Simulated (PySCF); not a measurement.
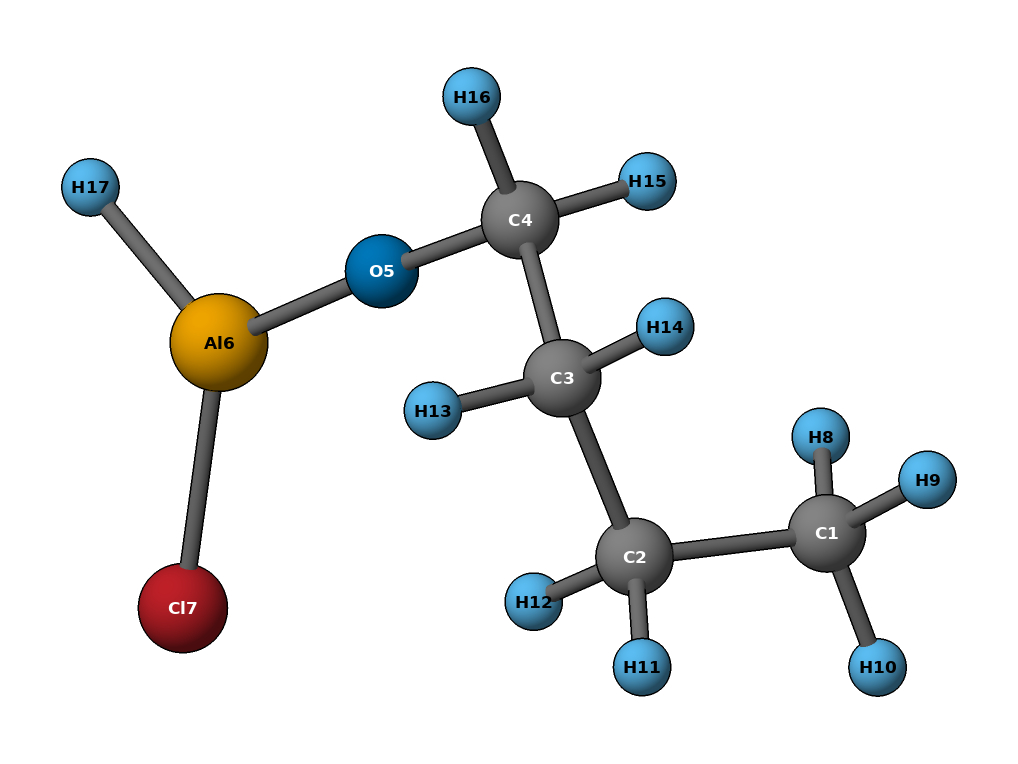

The questions are on Hirshfeld charges. Computed geometry: GFN2-xTB optimisation. No frequency run is at hand to confirm it as a minimum. Method: PBE0/pcSseg-1, gas phase (PySCF 2.14.0).

Q: Which atom carries the highest charge (most positive or least negative)?

A: Al6 (0.55 e).

Q: And the lowest?

A: O5 (−0.29 e).

Give the Hirshfeld charges atom by atom.

```tsv
atom	value (e)
C1	−0.12
C2	−0.07
C3	−0.07
C4	0.01
O5	−0.29
Al6	0.55
Cl7	−0.19
H8	0.04
H9	0.04
H10	0.04
H11	0.04
H12	0.03
H13	0.04
H14	0.04
H15	0.04
H16	0.04
H17	−0.16
```

The geometry is semi-empirical. Around Al such bond lengths and angles can be off by a tenth of an ångström or more and by several degrees, and values that hang on the shape move with them.

Time and hardware: the PBE0/pcSseg-1 NMR shielding run behind this (17 atoms in its input) took 60 s of wall time on one thread of Arm Neoverse N1, with a peak memory of 0.83 GiB. The host was shared with other jobs, which can slow a run.
